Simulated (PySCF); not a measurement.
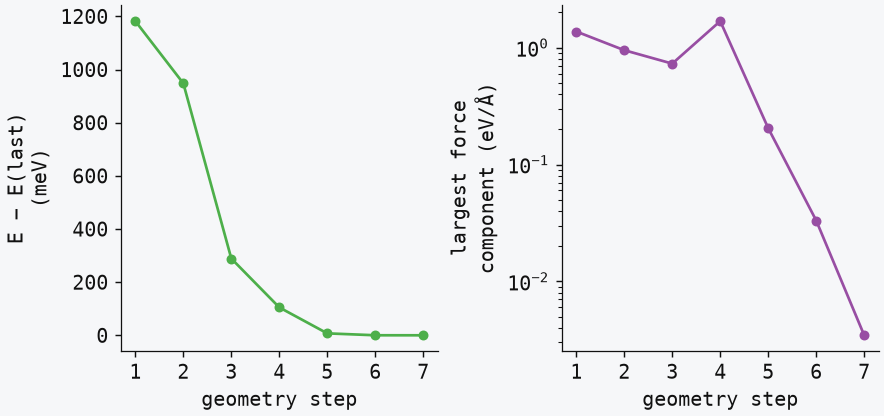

History of a geometry optimisation. The start has point group C2v, which is kept. A held symmetry can leave a saddle point.

The run: OsSe2 molecule (charge +1), multiplicity 2, by UKS-based B3LYP, Os def2-SVP with ECP60, Se def2-SVP; non-relativistic Hamiltonian with scalar-relativistic core potentials; density fitting (PySCF 2.14.0).

**How did the optimisation end?**

The optimisation met its thresholds at geometry 7, counting the start as the first. The energy fell by about 1200 meV from the first step to the last. The largest force component goes from about 1.4 eV/Å at the start to 3 × 10⁻³ eV/Å at the end.

Timing: the PySCF run behind this (3 atoms in its input) took 35 s of wall time on 4 threads (processor not recorded).
